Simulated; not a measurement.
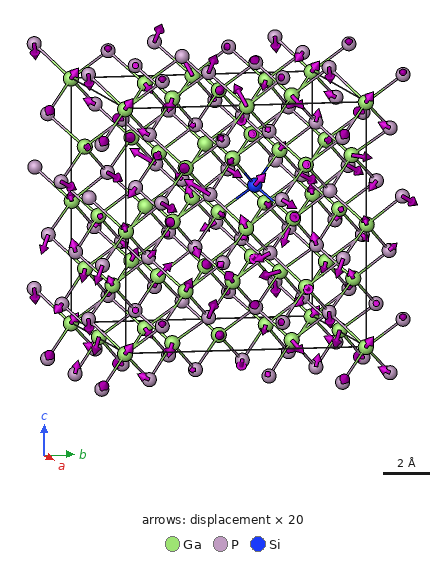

This is a relaxation of a defect cell of composition Ga32P31Si. The starting structure is drawn; purple arrows show the displacements, 20 times their true length.

The picture is a ball-and-stick view of the cell of the calculation, seen slightly off an axis.

Theory: DFT, PBEsol, PAW, plane waves. Set-up: plane-wave cutoff 420 eV; k-point mesh 1 × 1 × 1; mesh shifted by (0.25, 0.25, 0.25); collinear spin; atoms relaxed in a fixed cell; force threshold 0.03 eV/Å; at most 80 steps.

What happened in the run?

Answer. A P atom moves most: 0.069 Å roughly along [0 −2 1]. By element the largest moves are P 0.069 Å, Ga 0.064 Å, Si 0.041 Å. The lattice vectors keep their values. Among the contacts that change: Ga–P 2.283 → 2.355 Å, Ga–P 2.430 → 2.361 Å, Ga–P 2.313 → 2.375 Å, Ga–P 2.411 → 2.362 Å. Among the angles between lasting bonds that change: Ga–P–Ga 106.7° → 109.5°, P–Ga–P 106.8° → 109.3°, Ga–P–Ga 107.2° → 109.7°. The energy falls by 0.409 eV per cell of the calculation in 3 geometry steps. The largest force component goes from 0.66 to 0.014 eV/Å. Cost: 11 s on 1 × NVIDIA GB300 Max-Q with 8 threads of Arm Neoverse-V2, peak memory 2.1 GiB.
